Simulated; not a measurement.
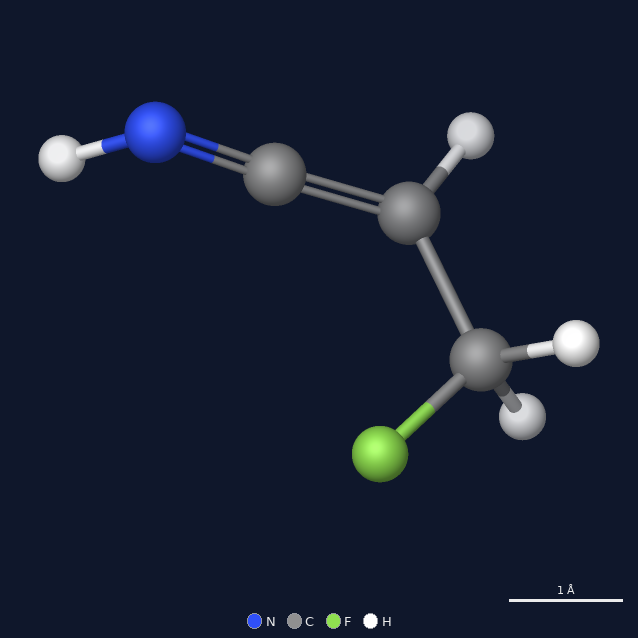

The picture shows the input geometry.

Input:

```yaml
crystal:
  periodic: [false, false, false]
  atoms:
    - {symbol: N, position_ang: [0.445670, 2.098117, -0.864396]}
    - {symbol: C, position_ang: [0.486303, 0.925603, -0.540221]}
    - {symbol: C, position_ang: [0.589305, -0.297776, -0.093149]}
    - {symbol: C, position_ang: [-0.464773, -0.961781, 0.733231]}
    - {symbol: F, position_ang: [-1.606904, -0.194251, 0.782178]}
    - {symbol: H, position_ang: [0.012851, 2.298554, -1.764178]}
    - {symbol: H, position_ang: [1.479035, -0.864272, -0.344117]}
    - {symbol: H, position_ang: [-0.729204, -1.936976, 0.309423]}
    - {symbol: H, position_ang: [-0.123883, -1.113619, 1.764130]}
basis:
  gaussian: {orbitals: def2-SVP}
hamiltonian: {xc: {name: BLYP}, dispersion: d4}
md: {timestep: 1 fs, n_steps: 50, ensemble: nvt_langevin, temperature: 1500, initial_velocities: maxwell_boltzmann, friction: 0.01, seed: 270}
```

It was started with:

```sh
dft run in.yaml --threads 2 --pin off --events-out ev --progress --plain --max-ram 4352MiB
```

Result (its end):

```
mean field -7372.34032555 eV, -270.9285098121 hartree, gradient 3.0e-5 eV, S^2 0.000000; 1 other end points of the search recorded, 0 dependent functions left out
the calculation of the forces begins
reference -7372.34061490 eV, -270.9285204456 hartree; 19, 19 occupied and 71, 71 virtual orbitals, 1026 factors
md step    50: t =    50.00 fs  T =  1255.8 K  F+E_penalty+E_count = -7372.65103980 eV  E_kin = 1.460917 eV  (31 SCF iters, 5 dispersion substeps)
Total energy: -7372.65132915 eV, -270.9399389836 hartree
Atom 0 at     0.552849     2.313590    -0.616533 Å, force    -1.139216    -1.253617    -1.377183 eV/Å
Atom 1 at     0.297803     1.069493    -0.569773 Å, force     1.749589     0.134780     0.695434 eV/Å
Atom 2 at     0.434254    -0.285116    -0.133777 Å, force    -1.014263     1.460792    -1.893438 eV/Å
Atom 3 at    -0.775043    -0.862362     0.591756 Å, force    -0.461307     0.015668     2.221341 eV/Å
Atom 4 at    -1.310880     0.237081     1.510880 Å, force     1.301121    -1.267420    -0.240036 eV/Å
Atom 5 at     0.217906     3.018875    -1.421603 Å, force     0.447347    -2.082090     1.747808 eV/Å
Atom 6 at     1.144573    -1.009395    -0.719910 Å, force    -0.996633     1.325973     1.032915 eV/Å
Atom 7 at    -1.776457    -0.904789     0.112520 Å, force     0.586195    -0.939411    -0.938630 eV/Å
Atom 8 at    -0.535123    -1.929415     1.198155 Å, force    -0.472833     2.605324    -1.248210 eV/Å
Dipole moment:     0.019634    -0.142706    -0.581564 e Å
```

The calculation finished and met its thresholds.

Time and hardware: the run behind this (9 atoms in its input) needed 53 s of wall time on 2 threads of Arm Neoverse V2. The host was shared with other jobs. The program was a development build.
